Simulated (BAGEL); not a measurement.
**SiH2Cl2 (dichlorosilane (DCS)): levels of theory compared**

We compute a comparison of 6 runs (HF/STO-3G, HF/cc-pVDZ, Slater exchange/6-31G, B3LYP/6-31G*, B3LYP/pcseg-1, PBE0/def2-SVP) of SiH2Cl2 (dichlorosilane (DCS)). 

The calculation is run with BAGEL 1.2.2.

4 further runs of the same task are left out: 1 that didn't finish, 3 set aside as unsound or not needed.

**1. The structure to begin with**

SiH2Cl2 has 5 atoms, charge 0, and is taken as a singlet. As SMILES, `Cl[SiH2]Cl`. Geometry: relaxed at PBE0-D4/def2-TZVP.

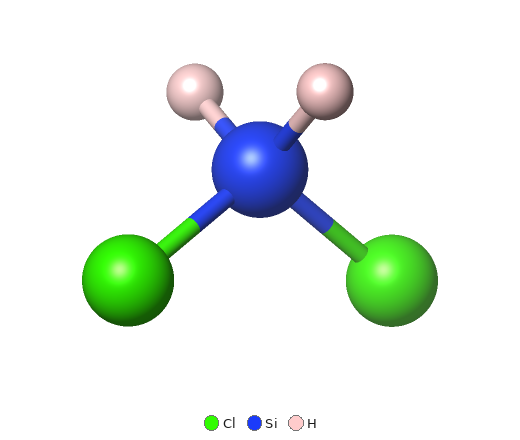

The structure, seen from a chosen angle (chlorine green, silicon blue, hydrogen pink).

**2. A single-point energy at HF/STO-3G (run 1)**

Contents of hf.json:

```json
{ "bagel": [

{
  "title": "molecule",
  "basis": "sto-3g",
  "df_basis": "qzvpp-jkfit",
  "angstrom": "true",
  "geometry": [
    { "atom": "Cl", "xyz": [      -1.036100,      -0.393400,       1.609300 ] },
    { "atom": "Si", "xyz": [       0.136800,      -0.071700,      -0.028900 ] },
    { "atom": "Cl", "xyz": [      -0.799200,       1.196800,      -1.324000 ] },
    { "atom": "H", "xyz": [       0.352000,      -1.362200,      -0.711200 ] },
    { "atom": "H", "xyz": [       1.396500,       0.556600,       0.413400 ] }
  ]
},

{ "title": "hf", "df": "false" },

{ "title": "print", "file": "orbitals.molden", "orbitals": "true" }

]}
```

Command:

```console
$ BAGEL_NUM_THREADS=1 BAGEL hf.json > hf.out
```

Output:

```text
* using 1 threads per process

  ===============================================================
  ===============================================================

  *** Geometry ***

  { "atom" : "Cl", "xyz" : [     -1.957945,     -0.743418,      3.041136 ] },
  { "atom" : "Si", "xyz" : [      0.258515,     -0.135493,     -0.054613 ] },
  { "atom" : "Cl", "xyz" : [     -1.510269,      2.261624,     -2.501997 ] },
  { "atom" : "H", "xyz" : [      0.665184,     -2.574185,     -1.343973 ] },
  { "atom" : "H", "xyz" : [      2.639003,      1.051822,      0.781213 ] },

  Number of auxiliary basis functions:      420

  Since a DF basis is specified, we compute 2- and 3-index integrals:
    o Being stored without compression. Storage requirement is 0.003 GB

  Number of basis functions:       29
  Number of electrons      :       50

    * METHOD: MOLECULE                             0.12

  *** RHF ***

  === Nuclear Repulsion ===
   191.9634209879

      * DIIS with orbital gradients will be used.

  === RHF iteration (sto-3g) ===
      0      -1195.95353796          0.01461367           0.04
      1      -1196.02568122          0.00239969           0.04
      2      -1196.02813919          0.00051293           0.04
      3      -1196.02828283          0.00006484           0.04
      4      -1196.02828615          0.00000968           0.03
      5      -1196.02828624          0.00000123           0.03
      6      -1196.02828624          0.00000032           0.03
      7      -1196.02828624          0.00000005           0.03
      8      -1196.02828624          0.00000001           0.03
    * SCF iteration converged.

    * Permanent dipole moment:
           (   -1.048602,     0.470742,     0.170594) a.u.

    * METHOD: HF                                   0.39

    * METHOD: PRINT                                0.00

  ===============================================================
```

It took 0.64 s on 1 thread of Arm Neoverse V1, shared host.

**3. A single-point energy at HF/cc-pVDZ (run 2)**

Contents of calc.json:

```json
{ "bagel": [

{
  "title": "molecule",
  "basis": "cc-pvdz.json",
  "df_basis": "qzvpp-jkfit",
  "angstrom": true,
  "geometry": [
    { "atom": "Cl", "xyz": [   -1.036100,   -0.393400,    1.609300 ] },
    { "atom": "Si", "xyz": [    0.136800,   -0.071700,   -0.028900 ] },
    { "atom": "Cl", "xyz": [   -0.799200,    1.196800,   -1.324000 ] },
    { "atom": "H", "xyz": [    0.352000,   -1.362200,   -0.711200 ] },
    { "atom": "H", "xyz": [    1.396500,    0.556600,    0.413400 ] }
  ]
},
{ "title": "hf", "df": false },
{ "title": "print", "file": "orbitals.molden", "orbitals": true }

]}
```

The basis set cc-pVDZ is read from a file made from the Basis Set Exchange's data (not shown).

Command:

```console
$ BAGEL_NUM_THREADS=1 BAGEL calc.json > calc.out
```

Output:

```text
* using 1 threads per process

  ===============================================================
  ===============================================================

  *** Geometry ***

  { "atom" : "Cl", "xyz" : [     -1.957945,     -0.743418,      3.041136 ] },
  { "atom" : "Si", "xyz" : [      0.258515,     -0.135493,     -0.054613 ] },
  { "atom" : "Cl", "xyz" : [     -1.510269,      2.261624,     -2.501997 ] },
  { "atom" : "H", "xyz" : [      0.665184,     -2.574185,     -1.343973 ] },
  { "atom" : "H", "xyz" : [      2.639003,      1.051822,      0.781213 ] },

  Number of auxiliary basis functions:      420

  Since a DF basis is specified, we compute 2- and 3-index integrals:
    o Being stored without compression. Storage requirement is 0.014 GB

  Number of basis functions:       64
  Number of electrons      :       50

    * METHOD: MOLECULE                             0.15

  *** RHF ***

  === Nuclear Repulsion ===
   191.9634209879

      * DIIS with orbital gradients will be used.

  === RHF iteration (cc-pvdz.json) ===
      0      -1205.99184957          0.02617388           0.31
      1      -1209.07649847          0.01190160           0.31
      2      -1209.19393523          0.00276698           0.30
      3      -1209.20002115          0.00065312           0.29
      4      -1209.20038578          0.00014859           0.29
      5      -1209.20040638          0.00003592           0.28
      6      -1209.20040770          0.00001006           0.28
      7      -1209.20040782          0.00000297           0.28
      8      -1209.20040783          0.00000083           0.27
      9      -1209.20040783          0.00000020           0.27
     10      -1209.20040783          0.00000006           0.26
     11      -1209.20040783          0.00000002           0.26
     12      -1209.20040783          0.00000000           0.26
    * SCF iteration converged.

    * Permanent dipole moment:
           (   -0.558948,     0.250863,     0.091021) a.u.

    * METHOD: HF                                   3.87

    * METHOD: PRINT                                0.01

  ===============================================================
```

Run time: 4.2 s. Hardware: 1 thread of Arm Neoverse V1, shared host.

Runs 3 to 4 aren't shown in full; the table further down has their settings and results.

**4. The energy at B3LYP/pcseg-1 (density fitting with qzvpp-jkfit) (run 5)**

Contents of job.json:

```json
{ "bagel" : [

{
  "title" : "molecule",
  "basis" : "pcseg-1.json",
  "df_basis" : "qzvpp-jkfit",
  "angstrom" : false,
  "geometry" : [
    { "atom" : "Cl", "xyz" : [    -1.95794524,    -0.74341826,     3.04113625 ] },
    { "atom" : "Si", "xyz" : [     0.25851453,    -0.13549336,    -0.05461309 ] },
    { "atom" : "Cl", "xyz" : [    -1.51026912,     2.26162423,    -2.50199739 ] },
    { "atom" : "H", "xyz" : [     0.66518360,    -2.57418493,    -1.34397322 ] },
    { "atom" : "H", "xyz" : [     2.63900253,     1.05182156,     0.78121278 ] }
  ]
},

{
  "title" : "ks",
  "xc_func" : "b3lyp"
},

{
  "title" : "print",
  "file" : "orbitals.molden",
  "orbitals" : true
}

]}
```

The basis set pcseg-1 is read from a file made from the Basis Set Exchange's data (not shown).

Command:

```console
$ BAGEL_NUM_THREADS=1 BAGEL job.json > job.out
```

Output:

```text
* using 1 threads per process

  ===============================================================
  ===============================================================

  *** Geometry ***

  { "atom" : "Cl", "xyz" : [     -1.957945,     -0.743418,      3.041136 ] },
  { "atom" : "Si", "xyz" : [      0.258515,     -0.135493,     -0.054613 ] },
  { "atom" : "Cl", "xyz" : [     -1.510269,      2.261624,     -2.501997 ] },
  { "atom" : "H", "xyz" : [      0.665184,     -2.574185,     -1.343973 ] },
  { "atom" : "H", "xyz" : [      2.639003,      1.051822,      0.781213 ] },

  Number of auxiliary basis functions:      420

  Since a DF basis is specified, we compute 2- and 3-index integrals:
    o Being stored without compression. Storage requirement is 0.014 GB

  Number of basis functions:       64
  Number of electrons      :       50

    * METHOD: MOLECULE                             0.15

  *** Kohn-Sham DFT ***

    * Removing 7948 points whose weight is below 1.00e-10
    * Grid points: 66582

  === Nuclear Repulsion ===
   191.9634210610

       - DIIS with orbital gradients will be used.

  === KS iteration (b3lyp / pcseg-1.json) ===
      0      -1197.80076925          0.10579734           0.21
      1      -1192.59759731          0.09977596           0.20
      2      -1201.78273852          0.07590815           0.20
      3      -1210.89660085          0.02319416           0.20
      4      -1211.12379870          0.01272155           0.20
      5      -1211.18961218          0.00272917           0.20
      6      -1211.19327403          0.00053784           0.20
      7      -1211.19339372          0.00012990           0.20
      8      -1211.19340381          0.00005883           0.20
      9      -1211.19340625          0.00000555           0.20
     10      -1211.19340626          0.00000245           0.20
     11      -1211.19340627          0.00000022           0.20
     12      -1211.19340627          0.00000006           0.20
     13      -1211.19340627          0.00000003           0.20
     14      -1211.19340627          0.00000000           0.20
    * SCF iteration converged.

    * Permanent dipole moment:
           (   -0.568690,     0.255236,     0.092607) a.u.

    * METHOD: KS                                   3.27

    * METHOD: PRINT                                0.01

  ===============================================================
```

Run time: 3.6 s. Hardware: 1 thread of Arm Neoverse V1, shared host.

**5. Energy and forces at PBE0/def2-SVP (density fitting with qzvpp-jkfit) (run 6)**

Contents of job.json:

```json
{ "bagel": [

{
  "title": "molecule",
  "basis": "svp",
  "df_basis": "qzvpp-jkfit",
  "geometry": [
    { "atom": "Cl", "xyz": [    -1.95794524,    -0.74341826,     3.04113625 ] },
    { "atom": "Si", "xyz": [     0.25851453,    -0.13549336,    -0.05461309 ] },
    { "atom": "Cl", "xyz": [    -1.51026912,     2.26162423,    -2.50199739 ] },
    { "atom": "H", "xyz": [     0.66518360,    -2.57418493,    -1.34397322 ] },
    { "atom": "H", "xyz": [     2.63900253,     1.05182156,     0.78121278 ] }
  ]
},

{
  "title": "force",
  "method": [
    { "title": "ks", "xc_func": "pbe0" }
  ]
}

]}
```

Command:

```console
$ BAGEL_NUM_THREADS=1 BAGEL job.json > job.out
```

Output:

```text
* using 1 threads per process

  ===============================================================
  ===============================================================

  *** Geometry ***

  { "atom" : "Cl", "xyz" : [     -1.957945,     -0.743418,      3.041136 ] },
  { "atom" : "Si", "xyz" : [      0.258515,     -0.135493,     -0.054613 ] },
  { "atom" : "Cl", "xyz" : [     -1.510269,      2.261624,     -2.501997 ] },
  { "atom" : "H", "xyz" : [      0.665184,     -2.574185,     -1.343973 ] },
  { "atom" : "H", "xyz" : [      2.639003,      1.051822,      0.781213 ] },

  Number of auxiliary basis functions:      420

  Since a DF basis is specified, we compute 2- and 3-index integrals:
    o Being stored without compression. Storage requirement is 0.014 GB

  Number of basis functions:       64
  Number of electrons      :       50

    * METHOD: MOLECULE                             0.14

  The gradients will be computed analytically.

  *** Kohn-Sham DFT ***

    * Removing 7948 points whose weight is below 1.00e-10
    * Grid points: 66582

  === Nuclear Repulsion ===
   191.9634210610

       - DIIS with orbital gradients will be used.

  === KS iteration (pbe0 / svp) ===
      0      -1193.55957717          0.09969057           0.20
      1      -1189.73201764          0.13312717           0.19
      2      -1198.51672926          0.09495545           0.19
      3      -1209.79796161          0.03579263           0.19
      4      -1210.28705274          0.01602644           0.19
      5      -1210.36023626          0.00593041           0.19
      6      -1210.37560007          0.00211853           0.19
      7      -1210.37787355          0.00038503           0.19
      8      -1210.37794837          0.00007692           0.18
      9      -1210.37795175          0.00000853           0.19
     10      -1210.37795177          0.00000511           0.19
     11      -1210.37795179          0.00000085           0.19
     12      -1210.37795179          0.00000026           0.19
     13      -1210.37795179          0.00000006           0.19
     14      -1210.37795179          0.00000003           0.19
     15      -1210.37795179          0.00000001           0.19
    * SCF iteration converged.

    * Permanent dipole moment:
           (   -0.452382,     0.203038,     0.073669) a.u.

  * Nuclear energy gradient

    o Atom   0
        x          0.0037332792
        y          0.0010678266
        z         -0.0052559905
    o Atom   1
        x         -0.0030628386
        y          0.0013886537
        z          0.0004820883
    o Atom   2
        x          0.0029726549
        y         -0.0040967209
        z          0.0041982224
    o Atom   3
        x         -0.0008625536
        y          0.0025807595
        z          0.0013251462
    o Atom   4
        x         -0.0027795064
        y         -0.0009435504
        z         -0.0007393324
  * Gradient computed with                              2.20

    * METHOD: FORCE                                5.47

  ===============================================================
```

Run time: 6 s. Hardware: 1 thread of Arm Neoverse V1, shared host; peak memory 0.59 GiB.

**6. Overview of the runs**

```tsv
run	level	integral approximation	SCF convergence threshold	energy (Eh)	dipole moment (D)	HOMO energy (eV)	LUMO energy (eV)	wall time
1	HF/STO-3G	none	–	-1196.028286	2.95	-10.70	7.98	0.64 s
2	HF/cc-pVDZ	none	–	-1209.200408	1.57	-12.35	3.75	4.2 s
3	Slater exchange/6-31G (density fitting with svp-jkfit)	svp-jkfit	0.0001	-1203.042646	2.13	-6.55	-0.25	0.77 s
4	B3LYP/6-31G* (density fitting with qzvpp-jkfit, spherical functions)	qzvpp-jkfit	–	-1211.171629	1.56	–	–	6.3 s
5	B3LYP/pcseg-1 (density fitting with qzvpp-jkfit)	qzvpp-jkfit	–	-1211.193406	1.60	-8.97	-0.28	3.6 s
6	PBE0/def2-SVP (density fitting with qzvpp-jkfit)	qzvpp-jkfit	–	-1210.377952	1.27	–	–	6 s
```

**7. Summary of results**

| quantity | value |
| --- | --- |
| run 6: total energy | -1210.37795 Eh |
| run 6: dipole moment | 1.27 D |
| run 6: largest force on an atom | 0.338 eV/Å |

What this shows: The dipole moment (its size) runs from 1.27 D (PBE0/def2-SVP) to 2.95 D (HF/STO-3G). The two ends differ in method and basis. Over runs 1, 2, 3, 5 the HOMO–LUMO gap runs from 6.31 eV (Slater exchange/6-31G) to 18.67 eV (HF/STO-3G). Totals of different functionals can't be ranked against each other. In run 1 the basis is minimal, so the values are rough. All runs together took 22 s, the longest 6.3 s.
